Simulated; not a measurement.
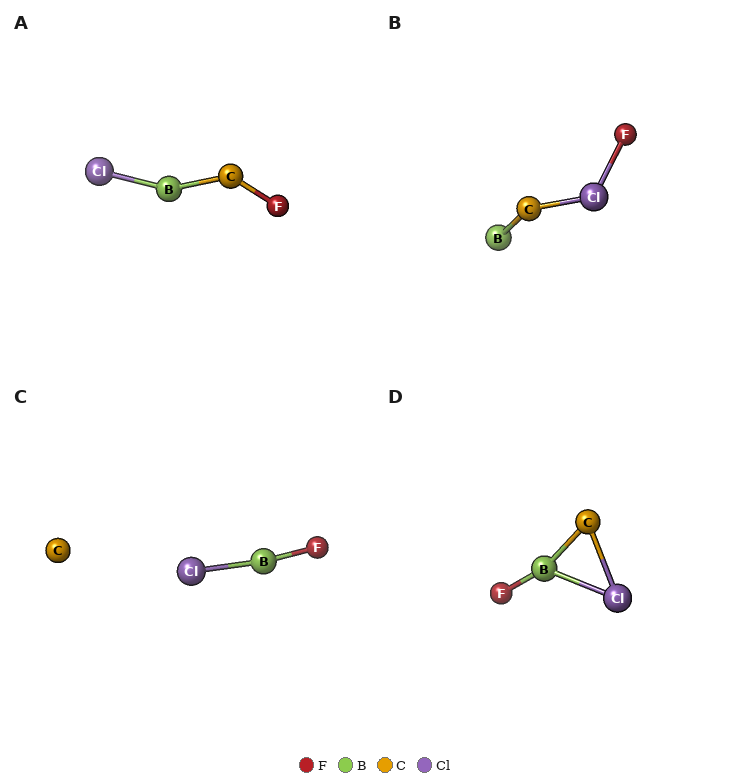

4 stationary structures of one formula. State: charge +1, singlet. Geometries: PBE0-D4/def2-TZVP. Electronic energies: B3LYP-D4/def2-TZVPP, without zero-point energy. No frequency run is at hand to confirm each as a minimum.

Question: Rank them by energy, lowest first.

Answer: D is lowest (Cs); A lies 0.232 eV above it, C lies 3.617 eV above it, B lies 5.865 eV above it (C1).

Cost: 4 timed runs behind this (B3LYP-D4/def2-TZVPP; inputs of 4 atoms) took 0.5 to 1.4 s of wall time each, on 2 threads of AMD EPYC 9R45. The hosts were shared, so the times are rough. The program was a development build.
